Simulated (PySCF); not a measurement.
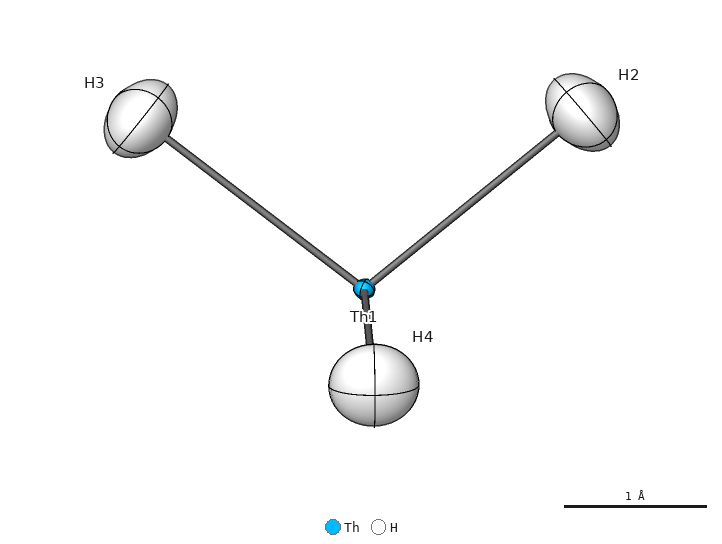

Displacement ellipsoids at the 50 % level, enlarged 1.5 times, from the internal vibrations of the free molecule (harmonic, no overall translation or rotation; no half-axis is drawn under 0.075 Å). Charge +1, singlet. Vibrations computed with RKS-based PBE0, Th Stuttgart RSC 1997 with ECP60, H def2-TZVP; scalar-relativistic core potentials; density fitting (PySCF 2.14.0). Temperature: 100 K.

Which atom has the largest mean-square displacement?

H2, H3, H4, with U_eq = 0.0151 Å².

Does H2 move more along its bond or across it?

Across it: the root-mean-square amplitude is 0.100 Å along the bond and up to 0.136 Å across, since bending and torsion are softer than stretching.

Give the displacement parameters, one line for each set of equivalent atoms.

```tsv
atom	U_eq (Å²)	rms amplitudes (Å)
Th1	< 0.00001	0.001, 0.001, 0.001
H2, H3, H4	0.0151	0.100, 0.130, 0.136
```

The search tried a few shapes and spins; others may lie lower.

Run time: the PySCF run behind this (4 atoms in its input) took 61 s on 2 threads of Arm Neoverse N1. The host was shared with other jobs, which can slow a run.
